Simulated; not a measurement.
# A breaking trace: CO along the axis, between Pt atomic chains, part 3 of 4

Aim: conductance and force as the electrodes are drawn apart.

DFT PBE, plane waves, PAW; relaxation of a junction, electrodes held but for their tips (the session's first sound run).

So far, transmission at the energy nearest the Fermi level, one spin: step 3 (the open system, displacement 0 Å) 0.556; step 5 (displacement 0.3 Å) 0.293.

**7. Transmission, displacement 0.6 Å**

This step: DFT PBE, plane waves, PAW; transmission of a junction between electrodes.

The transmission is computed for this geometry in the same way.

The input, input.yaml:

```yaml
crystal:
  lattice:
    - [7.0, 0.0, 0.0]
    - [0.0, 7.0, 0.0]
    - [0.0, 0.0, 31.9658]
  atoms:
    - { symbol: Pt, position: [0.5, 0.5, 0.0] }
    - { symbol: Pt, position: [0.5, 0.5, 0.074454573] }
    - { symbol: Pt, position: [0.5, 0.5, 0.148909147] }
    - { symbol: Pt, position: [0.5, 0.5, 0.22336372] }
    - { symbol: Pt, position: [0.5, 0.5, 0.2979785126] }
    - { symbol: Pt, position: [0.5, 0.5, 0.3764987806] }
    - { symbol: C, position: [0.5, 0.5, 0.4335754186] }
    - { symbol: O, position: [0.5, 0.5, 0.4700660374] }
    - { symbol: Pt, position: [0.5, 0.5, 0.5560901116] }
    - { symbol: Pt, position: [0.5, 0.5, 0.6291594623] }
    - { symbol: Pt, position: [0.5, 0.5, 0.702181707] }
    - { symbol: Pt, position: [0.5, 0.5, 0.77663628] }
    - { symbol: Pt, position: [0.5, 0.5, 0.851090853] }
    - { symbol: Pt, position: [0.5, 0.5, 0.925545427] }
kpoints:
  mp_grid: { grid: [1, 1, 3] }
scf:
  occupations: { method: fermi_dirac, width: 0.05 }
hamiltonian:
  xc: pbe
output:
  transmission:
    leads: [[13, 0]]
    e_range: [-0.5, 0.5]
    de: 0.05
    kmesh: [1, 1]
    reduced_basis: true
  write_potential: true
  write_density: true
  volumetric_format: npy
basis:
  ecutwfc: "340 eV"
```

The run is started by

```console
$ dft run input.yaml --threads 8 --pin off --max-ram 16384MiB --backend cpu --events-out ev --progress --plain --runs-dir out
```

Numbers of over 12 decimals in the logs are rounded to 6 here.

The program printed:

```text
[...]
Crystal: 14 atoms, lattice volume = 1566.324 Å³
Basis set: ecut = 340 eV, 22381 PW (Γ)
Bands: 136, of which v1, the nominal top of the filled ones, is band 113 counted from 1 (112 counted from 0)
Symmetry: 8 space group operations
[...]
k-points: 2 of 3 (time reversal used)
[...]
k-point 1: bands = [... 109 lower, -2.9839, -2.7539, -2.7219, -2.7219, -2.6435, -2.4963, -2.3482, -2.3017, ... 19 higher]
--- Transmission ---
  basis      : 349 plane waves across, 36 finite elements along
  points     : 1, standing for a mesh of 1 x 1
[...]
channels       : 4.000000e0 a spin
[...]
junction   : crystal 0 to crystal 0, 0.49 to 30.08 Å
    transmission   : 1.199434e-1 a spin
[...]
[key lines of the parts left out:]
SCF converged after 14 iterations
Free energy (F): -151061.547877 eV
Fermi energy:    -2.652938 eV
```

Run time: 10 s. Hardware: 8 threads of Arm Neoverse V2, shared host; peak memory 1.6 GiB; 65 s of CPU time.

The transmission, one spin by energy, zero at the Fermi level:

```csv
energy (eV),"transmission, one spin"
-0.500,0.0966
-0.450,0.0969
-0.400,0.0976
-0.350,0.0989
-0.300,0.101
-0.250,0.103
-0.200,0.106
-0.150,0.109
-0.100,0.112
-0.050,0.116
0.000,0.120
0.050,0.124
0.100,0.126
0.150,0.128
0.200,0.127
0.250,0.121
0.300,0.109
0.350,0.0959
0.400,0.0825
0.450,0.0725
0.500,0.0635
```

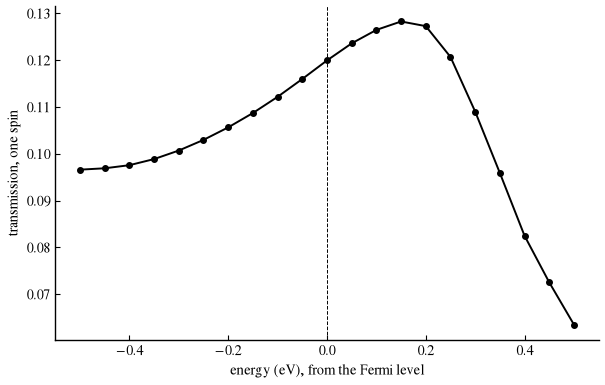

Transmission, one spin, plotted against energy.

The transmission at the computed energy nearest the Fermi level is 0.120, with 4 channels a spin open in the lead. The lead's Hamiltonian steps by 60.9 meV, which the program calls too much for a lead.

**8. Relaxing the junction, displacement 0.9 Å**

This step: DFT PBE, plane waves, PAW; relaxation of a junction, electrodes held but for their tips.

The electrodes are moved to a displacement of 0.9 Å, starting from the last relaxed geometry, with the added length put in thirds behind each tip atom and into one gap between the tips; the free atoms then relax.

The cell differs from the one that the last finished run ended in (c 31.966 → 32.266 Å).

The input, input.yaml:

```yaml
crystal:
  lattice:
    - [7.0, 0.0, 0.0]
    - [0.0, 7.0, 0.0]
    - [0.0, 0.0, 32.2658]
  atoms:
    - { symbol: Pt, position: [0.5, 0.5, 0.0], spin: 0.6 }
    - { symbol: Pt, position: [0.5, 0.5, 0.073762311], spin: 0.6 }
    - { symbol: Pt, position: [0.5, 0.5, 0.147524624], spin: 0.6 }
    - { symbol: Pt, position: [0.5, 0.5, 0.221286935], spin: 0.6 }
    - { symbol: Pt, position: [0.5, 0.5, 0.295207977], spin: 0.6 }
    - { symbol: Pt, position: [0.5, 0.5, 0.376097438], spin: 0.6 }
    - { symbol: C, position: [0.5, 0.5, 0.432643391], spin: 0.4 }
    - { symbol: O, position: [0.5, 0.5, 0.471893985], spin: 0.4 }
    - { symbol: Pt, position: [0.5, 0.5, 0.557118227], spin: 0.6 }
    - { symbol: Pt, position: [0.5, 0.5, 0.632607453], spin: 0.6 }
    - { symbol: Pt, position: [0.5, 0.5, 0.704950753], spin: 0.6 }
    - { symbol: Pt, position: [0.5, 0.5, 0.778713065], spin: 0.6 }
    - { symbol: Pt, position: [0.5, 0.5, 0.852475376], spin: 0.6 }
    - { symbol: Pt, position: [0.5, 0.5, 0.926237689], spin: 0.6 }
magnetization:
  spin_polarized: true
kpoints:
  mp_grid: { grid: [1, 1, 1] }
scf:
  occupations: { method: fermi_dirac, width: 0.1 }
hamiltonian:
  xc: pbe
relax:
  constraints: [{ sites: [0, 1, 2, 3, 10, 11, 12, 13] }]
  f_tol: 0.07
  max_steps: 30
basis:
  ecutwfc: "340 eV"
```

The program printed:

```text
[...]
Crystal: 14 atoms, lattice volume = 1581.024 Å³
Basis set: ecut = 340 eV, 22589 PW (Γ), exchange–correlation on 90×90×400 points (8 copies of the dense FFT grid, shifted against one another)
Bands: 141, of which v1, the nominal top of the filled ones, is band 113 counted from 1 (112 counted from 0)
Symmetry: 8 space group operations
[...]
- { symbol: Pt, position: [0.5, 0.5, 0.372229] }
    - { symbol: C, position: [0.5, 0.5, 0.428942] }
    - { symbol: O, position: [0.5, 0.5, 0.464950] }
    - { symbol: Pt, position: [0.5, 0.5, 0.560539] }
    - { symbol: Pt, position: [0.5, 0.5, 0.632812] }
    - { symbol: Pt, position: [0.5, 0.5, 0.704951] }
    - { symbol: Pt, position: [0.5, 0.5, 0.778713] }
    - { symbol: Pt, position: [0.5, 0.5, 0.852475] }
    - { symbol: Pt, position: [0.5, 0.5, 0.926238] }
[key lines of the parts left out:]
SCF converged after 11 iterations
Magnetization: -0.0002 μB (112.9999 up, 113.0001 down)
Free energy (F): -151061.821423 eV
Fermi energy:    -2.657012 eV
```

It took 19 s on 8 threads; peak memory 1.4 GiB.

Relaxation path:

```csv
step,energy less that of the first step (eV),largest force component (eV/Å)
1,0.0000,6.3605
2,-0.4100,2.7886
3,-0.4727,1.3202
4,-0.4835,0.2223
5,-0.4842,0.0273
```

Forces are held to the 8 operations that the run works with; a distortion that breaks them can't arise in this run.

The atoms that moved most (Å):

```csv
atom,dx,dy,dz,length
O8,0.000,0.000,-0.224,0.224
Pt6,0.000,0.000,-0.125,0.125
C7,0.000,0.000,-0.119,0.119
Pt9,0.000,0.000,0.110,0.110
Pt5,0.000,0.000,-0.009,0.009
Pt10,0.000,0.000,0.007,0.007
```

The largest force component on a free atom ends at 0.027 eV/Å, under the limit of 0.07. The apex atoms end 6.08 Å apart, and their nearest bridge atoms lie at 1.83 Å (Pt–C) and 3.08 Å (Pt–O).

**9. Transmission, displacement 0.9 Å**

This step: DFT PBE, plane waves, PAW; transmission of a junction between electrodes.

The transmission is computed for this geometry in the same way.

The input, input.yaml:

```yaml
crystal:
  lattice:
    - [7.0, 0.0, 0.0]
    - [0.0, 7.0, 0.0]
    - [0.0, 0.0, 32.2658]
  atoms:
    - { symbol: Pt, position: [0.5, 0.5, 0.0] }
    - { symbol: Pt, position: [0.5, 0.5, 0.073762311] }
    - { symbol: Pt, position: [0.5, 0.5, 0.147524624] }
    - { symbol: Pt, position: [0.5, 0.5, 0.221286935] }
    - { symbol: Pt, position: [0.5, 0.5, 0.2949286302] }
    - { symbol: Pt, position: [0.5, 0.5, 0.3722292821] }
    - { symbol: C, position: [0.5, 0.5, 0.4289424276] }
    - { symbol: O, position: [0.5, 0.5, 0.4649499276] }
    - { symbol: Pt, position: [0.5, 0.5, 0.5605389271] }
    - { symbol: Pt, position: [0.5, 0.5, 0.6328122904] }
    - { symbol: Pt, position: [0.5, 0.5, 0.704950753] }
    - { symbol: Pt, position: [0.5, 0.5, 0.778713065] }
    - { symbol: Pt, position: [0.5, 0.5, 0.852475376] }
    - { symbol: Pt, position: [0.5, 0.5, 0.926237689] }
kpoints:
  mp_grid: { grid: [1, 1, 3] }
scf:
  occupations: { method: fermi_dirac, width: 0.05 }
hamiltonian:
  xc: pbe
output:
  transmission:
    leads: [[13, 0]]
    e_range: [-0.5, 0.5]
    de: 0.05
    kmesh: [1, 1]
    reduced_basis: true
  write_potential: true
  write_density: true
  volumetric_format: npy
basis:
  ecutwfc: "340 eV"
```

The program printed:

```text
[...]
Crystal: 14 atoms, lattice volume = 1581.024 Å³
Basis set: ecut = 340 eV, 22589 PW (Γ)
Bands: 136, of which v1, the nominal top of the filled ones, is band 113 counted from 1 (112 counted from 0)
Symmetry: 8 space group operations
[...]
k-points: 2 of 3 (time reversal used)
[...]
k-point 1: bands = [... 109 lower, -3.0169, -2.7919, -2.7540, -2.7540, -2.6730, -2.5248, -2.3767, -2.3232, ... 19 higher]
--- Transmission ---
  basis      : 349 plane waves across, 37 finite elements along
  points     : 1, standing for a mesh of 1 x 1
[...]
channels       : 4.000000e0 a spin
[...]
junction   : crystal 0 to crystal 0, 0.49 to 30.38 Å
    transmission   : 5.004576e-2 a spin
[...]
[key lines of the parts left out:]
SCF converged after 14 iterations
Free energy (F): -151061.513122 eV
Fermi energy:    -2.683517 eV
```

The job ended after 11 s (8 threads; peak memory 1.6 GiB).

The transmission at the computed energy nearest the Fermi level is 0.0500, with 4 channels a spin open in the lead. The lead's Hamiltonian steps by 65.3 meV, which the program calls too much for a lead.

For the transmission at the energy nearest the Fermi level, one spin, step 3 gave 0.556; this run, with displacement 0.9 Å, gives 0.0500 (-91 %).

**10. Relaxation of the scattering region, displacement 1.2 Å**

This step: DFT PBE, plane waves, PAW; relaxation of a junction, electrodes held but for their tips.

The electrodes are moved to a displacement of 1.2 Å, starting from the last relaxed geometry, with the added length put in thirds behind each tip atom and into one gap between the tips; the free atoms then relax.

The cell differs from the one that the last finished run ended in (c 32.266 → 32.566 Å).

The input, input.yaml:

```yaml
crystal:
  lattice:
    - [7.0, 0.0, 0.0]
    - [0.0, 7.0, 0.0]
    - [0.0, 0.0, 32.5658]
  atoms:
    - { symbol: Pt, position: [0.5, 0.5, 0.0], spin: 0.6 }
    - { symbol: Pt, position: [0.5, 0.5, 0.073082804], spin: 0.6 }
    - { symbol: Pt, position: [0.5, 0.5, 0.14616561], spin: 0.6 }
    - { symbol: Pt, position: [0.5, 0.5, 0.219248414], spin: 0.6 }
    - { symbol: Pt, position: [0.5, 0.5, 0.292211713], spin: 0.6 }
    - { symbol: Pt, position: [0.5, 0.5, 0.371870968], spin: 0.6 }
    - { symbol: C, position: [0.5, 0.5, 0.428061665], spin: 0.4 }
    - { symbol: O, position: [0.5, 0.5, 0.466808166], spin: 0.4 }
    - { symbol: Pt, position: [0.5, 0.5, 0.561516588], spin: 0.6 }
    - { symbol: Pt, position: [0.5, 0.5, 0.636194867], spin: 0.6 }
    - { symbol: Pt, position: [0.5, 0.5, 0.707668782], spin: 0.6 }
    - { symbol: Pt, position: [0.5, 0.5, 0.780751586], spin: 0.6 }
    - { symbol: Pt, position: [0.5, 0.5, 0.85383439], spin: 0.6 }
    - { symbol: Pt, position: [0.5, 0.5, 0.926917196], spin: 0.6 }
magnetization:
  spin_polarized: true
kpoints:
  mp_grid: { grid: [1, 1, 1] }
scf:
  occupations: { method: fermi_dirac, width: 0.1 }
hamiltonian:
  xc: pbe
relax:
  constraints: [{ sites: [0, 1, 2, 3, 10, 11, 12, 13] }]
  f_tol: 0.07
  max_steps: 30
basis:
  ecutwfc: "340 eV"
```

The program printed:

```text
[...]
Crystal: 14 atoms, lattice volume = 1595.724 Å³
Basis set: ecut = 340 eV, 22773 PW (Γ), exchange–correlation on 90×90×400 points (8 copies of the dense FFT grid, shifted against one another)
Bands: 141, of which v1, the nominal top of the filled ones, is band 113 counted from 1 (112 counted from 0)
Symmetry: 8 space group operations
[...]
- { symbol: C, position: [0.500000, 0.500000, 0.424954] }
    - { symbol: O, position: [0.500000, 0.500000, 0.460541] }
    - { symbol: Pt, position: [0.500000, 0.500000, 0.564660] }
    - { symbol: Pt, position: [0.500000, 0.500000, 0.636259] }
    - { symbol: Pt, position: [0.500000, 0.500000, 0.707669] }
    - { symbol: Pt, position: [0.500000, 0.500000, 0.780752] }
    - { symbol: Pt, position: [0.500000, 0.500000, 0.85383439] }
    - { symbol: Pt, position: [0.500000, 0.500000, 0.926917196] }
[key lines of the parts left out:]
SCF converged after 26 iterations
Magnetization: 0.0000 μB (113.0000 up, 113.0000 down)
Free energy (F): -151061.787740 eV
Fermi energy:    -2.688346 eV
```

Elapsed: 29 s, on 8 threads; peak memory 1.4 GiB; 3.5 min of CPU time.

The largest force component on a free atom ends at 0.048 eV/Å, under the limit of 0.07. The apex atoms end 6.38 Å apart, and their nearest bridge atoms lie at 1.83 Å (Pt–C) and 3.39 Å (Pt–O).

**11. Transmission, displacement 1.2 Å**

This step: DFT PBE, plane waves, PAW; transmission of a junction between electrodes.

The transmission is computed for this geometry in the same way.

The input, input.yaml:

```yaml
crystal:
  lattice:
    - [7.0, 0.0, 0.0]
    - [0.0, 7.0, 0.0]
    - [0.0, 0.0, 32.5658]
  atoms:
    - { symbol: Pt, position: [0.5, 0.5, 0.0] }
    - { symbol: Pt, position: [0.5, 0.5, 0.073082804] }
    - { symbol: Pt, position: [0.5, 0.5, 0.14616561] }
    - { symbol: Pt, position: [0.5, 0.5, 0.219248414] }
    - { symbol: Pt, position: [0.5, 0.5, 0.2921633723] }
    - { symbol: Pt, position: [0.5, 0.5, 0.3686544633] }
    - { symbol: C, position: [0.5, 0.5, 0.4249543878] }
    - { symbol: O, position: [0.5, 0.5, 0.460541475] }
    - { symbol: Pt, position: [0.5, 0.5, 0.5646597642] }
    - { symbol: Pt, position: [0.5, 0.5, 0.6362590115] }
    - { symbol: Pt, position: [0.5, 0.5, 0.707668782] }
    - { symbol: Pt, position: [0.5, 0.5, 0.780751586] }
    - { symbol: Pt, position: [0.5, 0.5, 0.85383439] }
    - { symbol: Pt, position: [0.5, 0.5, 0.926917196] }
kpoints:
  mp_grid: { grid: [1, 1, 3] }
scf:
  occupations: { method: fermi_dirac, width: 0.05 }
hamiltonian:
  xc: pbe
output:
  transmission:
    leads: [[13, 0]]
    e_range: [-0.5, 0.5]
    de: 0.05
    kmesh: [1, 1]
    reduced_basis: true
  write_potential: true
  write_density: true
  volumetric_format: npy
basis:
  ecutwfc: "340 eV"
```

The program printed:

```text
[...]
Crystal: 14 atoms, lattice volume = 1595.724 Å³
Basis set: ecut = 340 eV, 22773 PW (Γ)
Bands: 136, of which v1, the nominal top of the filled ones, is band 113 counted from 1 (112 counted from 0)
Symmetry: 8 space group operations
[...]
k-points: 2 of 3 (time reversal used)
[...]
k-point 1: bands = [... 109 lower, -3.0451, -2.8256, -2.7860, -2.7860, -2.7025, -2.5546, -2.4065, -2.3496, ... 19 higher]
--- Transmission ---
  basis      : 349 plane waves across, 37 finite elements along
  points     : 1, standing for a mesh of 1 x 1
[...]
channels       : 4.000000e0 a spin
[...]
junction   : crystal 0 to crystal 0, 0.49 to 30.68 Å
    transmission   : 2.290460e-2 a spin
[...]
[key lines of the parts left out:]
SCF converged after 14 iterations
Free energy (F): -151061.483301 eV
Fermi energy:    -2.714076 eV
```

The job ended after 10 s (8 threads; peak memory 1.7 GiB; 66 s of CPU time).

Table of transmission, one spin by energy, zero at the Fermi level:

```csv
energy (eV),"transmission, one spin"
-0.500,0.0178
-0.450,0.0179
-0.400,0.0182
-0.350,0.0185
-0.300,0.0190
-0.250,0.0195
-0.200,0.0201
-0.150,0.0207
-0.100,0.0214
-0.050,0.0221
0.000,0.0229
0.050,0.0238
0.100,0.0248
0.150,0.0257
0.200,0.0261
0.250,0.0248
0.300,0.0222
0.350,0.0193
0.400,0.0159
0.450,0.0142
0.500,0.0128
```

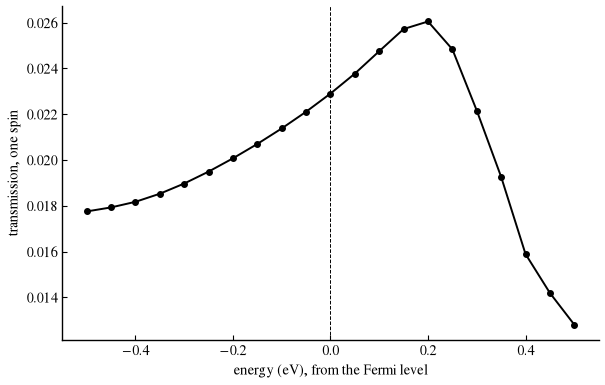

Transmission, one spin against energy.

The transmission at the computed energy nearest the Fermi level is 0.0229, with 4 channels a spin open in the lead. The lead's Hamiltonian steps by 67.2 meV, which the program calls too much for a lead.

**12. Relaxing the junction, displacement 1.6 Å**

This step: DFT PBE, plane waves, PAW; relaxation of a junction, electrodes held but for their tips.

The electrodes are moved to a displacement of 1.6 Å, starting from the last relaxed geometry, with the added length put in thirds behind each tip atom and into one gap between the tips; the free atoms then relax.

The cell differs from the one that the last finished run ended in (c 32.566 → 32.966 Å).

The input, input.yaml:

```yaml
crystal:
  lattice:
    - [7.0, 0.0, 0.0]
    - [0.0, 7.0, 0.0]
    - [0.0, 0.0, 32.9658]
  atoms:
    - { symbol: Pt, position: [0.5, 0.5, 0.0], spin: 0.6 }
    - { symbol: Pt, position: [0.5, 0.5, 0.072196033], spin: 0.6 }
    - { symbol: Pt, position: [0.5, 0.5, 0.144392068], spin: 0.6 }
    - { symbol: Pt, position: [0.5, 0.5, 0.2165881], spin: 0.6 }
    - { symbol: Pt, position: [0.5, 0.5, 0.288618324], spin: 0.6 }
    - { symbol: Pt, position: [0.5, 0.5, 0.368225884], spin: 0.6 }
    - { symbol: C, position: [0.5, 0.5, 0.423842677], spin: 0.4 }
    - { symbol: O, position: [0.5, 0.5, 0.463042554], spin: 0.4 }
    - { symbol: Pt, position: [0.5, 0.5, 0.565897494], spin: 0.6 }
    - { symbol: Pt, position: [0.5, 0.5, 0.640672567], spin: 0.6 }
    - { symbol: Pt, position: [0.5, 0.5, 0.711215867], spin: 0.6 }
    - { symbol: Pt, position: [0.5, 0.5, 0.7834119], spin: 0.6 }
    - { symbol: Pt, position: [0.5, 0.5, 0.855607932], spin: 0.6 }
    - { symbol: Pt, position: [0.5, 0.5, 0.927803967], spin: 0.6 }
magnetization:
  spin_polarized: true
kpoints:
  mp_grid: { grid: [1, 1, 1] }
scf:
  occupations: { method: fermi_dirac, width: 0.1 }
hamiltonian:
  xc: pbe
relax:
  constraints: [{ sites: [0, 1, 2, 3, 10, 11, 12, 13] }]
  f_tol: 0.07
  max_steps: 30
basis:
  ecutwfc: "340 eV"
```

The program printed:

```text
[...]
Crystal: 14 atoms, lattice volume = 1615.324 Å³
Basis set: ecut = 340 eV, 23039 PW (Γ), exchange–correlation on 90×90×400 points (8 copies of the dense FFT grid, shifted against one another)
Bands: 141, of which v1, the nominal top of the filled ones, is band 113 counted from 1 (112 counted from 0)
Symmetry: 8 space group operations
[...]
F+E_penalty+E_count = -151061.76094508 eV   max|allowed force component| = 6.763e-2 eV/Å
  atoms:
[...]
- { symbol: C, position: [0.5, 0.5, 0.419330] }
    - { symbol: O, position: [0.5, 0.5, 0.454449] }
[...]
- { symbol: Pt, position: [0.5, 0.5, 0.711215867] }
    - { symbol: Pt, position: [0.5, 0.5, 0.7834119] }
    - { symbol: Pt, position: [0.5, 0.5, 0.855607932] }
    - { symbol: Pt, position: [0.5, 0.5, 0.927803967] }
[key lines of the parts left out:]
SCF converged after 23 iterations
Magnetization: 0.0001 μB (113.0001 up, 112.9999 down)
Free energy (F): -151061.760945 eV
Fermi energy:    -2.726520 eV
```

Run time: 2.1 min. Hardware: 8 threads; peak memory 1.5 GiB.

The largest force component on a free atom ends at 0.068 eV/Å, under the limit of 0.07. The apex atoms end 6.81 Å apart, and their nearest bridge atoms lie at 1.84 Å (Pt–C) and 3.81 Å (Pt–O).

[end of part 3 of 4]

[Logs are printed without paths, hosts, clocks, repeated set-up lines and the standing remarks that a program may print on its own settings, such as how far it seeks lower states.]

[Hosts, paths, dates, database ids (printed as entryN), source tags and the programs' standing remarks are cut or masked in the printed files.]
